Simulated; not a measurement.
## Electronic structure of C2H6OSi in real space

The calculation's input:

```
crystal:
  periodic: [false, false, false]
  atoms:
    - symbol: C
      position_ang: [1.176844, -0.126086, -0.515320]
    - symbol: C
      position_ang: [1.881428, -0.237237, 0.617378]
    - symbol: O
      position_ang: [-1.564087, 0.921366, -0.903072]
    - symbol: Si
      position_ang: [0.054472, 1.327150, -0.851582]
    - symbol: H
      position_ang: [1.284923, -0.919973, -1.267399]
    - symbol: H
      position_ang: [1.820180, 0.519225, 1.408782]
    - symbol: H
      position_ang: [2.552402, -1.081892, 0.811621]
    - symbol: H
      position_ang: [0.200287, 2.293017, 0.271790]
    - symbol: H
      position_ang: [0.455540, 1.961063, -2.149941]
    - symbol: H
      position_ang: [-1.873074, 0.459787, -1.686981]
basis:
  gaussian: {orbitals: def2-TZVPD}
hamiltonian: {xc: {name: PBE0}}
output: {forces: true, orbitals: {seedname: orbitals}}
```

Command:

```sh
dft run input.yaml --threads 2 --pin off --max-ram 4350MiB --events-out events.jsonl --progress --plain --runs-dir runs
```

Geometry: PBE0-D3(BJ)/def2-SVP.

These are results of isolated molecule in a Gaussian basis; Kohn-Sham density functional theory, functional PBE0, not measurements.

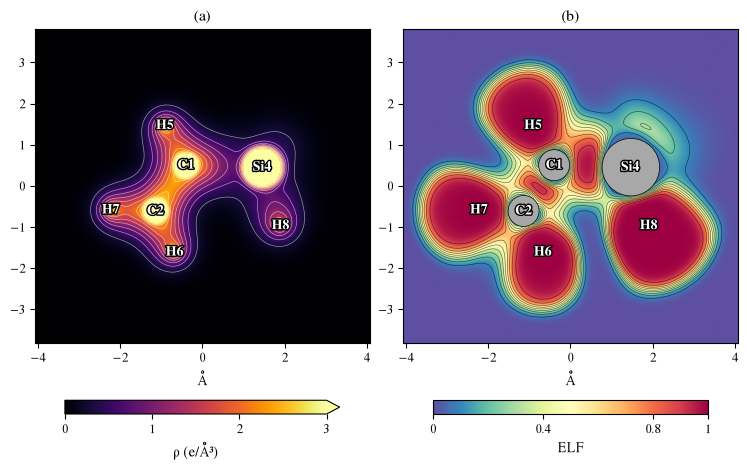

Figure 1. (a) total electron density; (b) ELF on the plane of atoms C1, C2 and H7. Grey discs cover the atomic cores in the ELF map.

Q: What do the fields say about this system?

A: The plane passes through C, Si and H nuclei. C–C (1.34 Å): ρ is about 2.3 e/Å³ halfway; the ELF peaks at about 0.90 between the atoms: a multiple bond. C–Si (1.87 Å): the density is about 0.99 e/Å³ at the midpoint; the ELF peaks at about 0.95 between the atoms; a shared electron pair. C–H (1.10 Å): the density is about 2 e/Å³ at the midpoint; the ELF climbs to about 1 towards the hydrogen, as it does in any bond to H; a covalent bond by its length. Si–H (1.49 Å): ρ is about 0.83 e/Å³ halfway; the ELF climbs to about 1 towards the hydrogen.

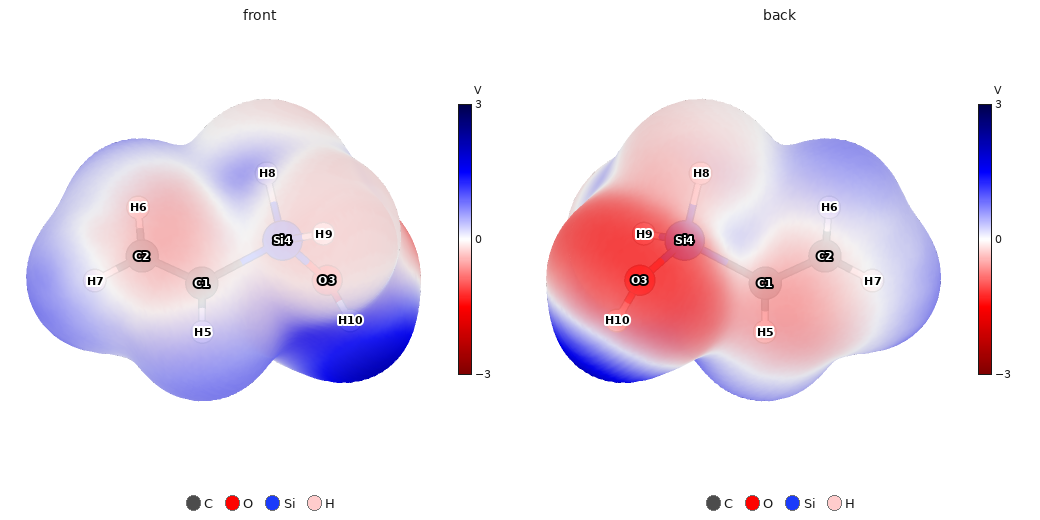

Figure 2. The molecular electrostatic potential painted on the density surface at 0.001 e/bohr³, seen from the front and from behind; red is negative and blue positive.

Q: Describe the electrostatic potential map.

A: The most negative region (about −1.2 V, or −28 kcal/mol for a unit charge) lies over O3, the most positive (about +2.0 V, or +46 kcal/mol for a unit charge) over H10. O3 is a likely acceptor of a hydrogen bond.

Q: What dipole moment does the calculation give?

A: Its dipole moment is 1.54 D.

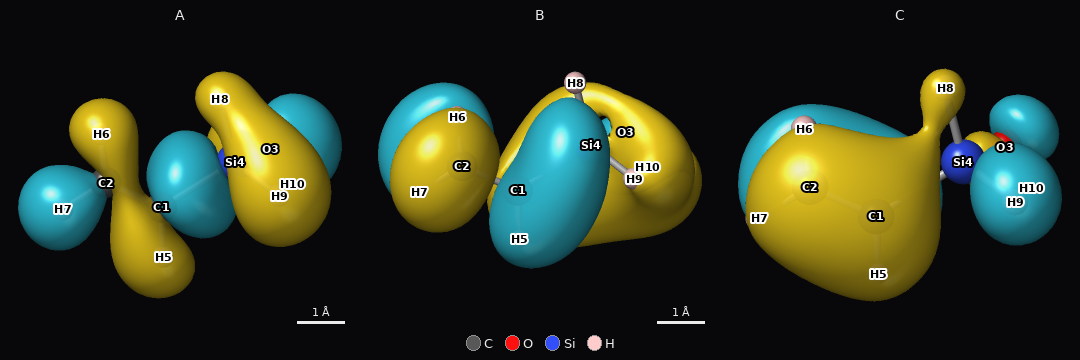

Figure 3. Three frontier orbitals at ±0.06 Å⁻³ᐟ² (yellow and cyan are the two phases), in no order.

Q: Order the three orbitals by energy and name them.

A: A is the HOMO−1 (−8.45 eV). It lies mainly on O3 (about 30 %), C1 (about 20 %), Si4 (about 20 %), H9 (about 10 %) and C2 (about 5 %). C is the HOMO (−8.11 eV). By Hirshfeld shares it lies mainly on C2 (about 40 %) and C1 (about 40 %); π-bonding across C2–C1. B is the LUMO (−0.79 eV). It lies mainly on C2 (about 30 %), C1 (about 20 %), Si4 (about 20 %) and H10 (about 5 %).

Q: What is the HOMO–LUMO gap?

A: 7.32 eV between the orbital energies.

Run time: the run behind this (10 atoms in its input) needed 5.4 s of wall time on 2 threads of Arm Neoverse V2. The host was shared with other jobs. The program was a development build.
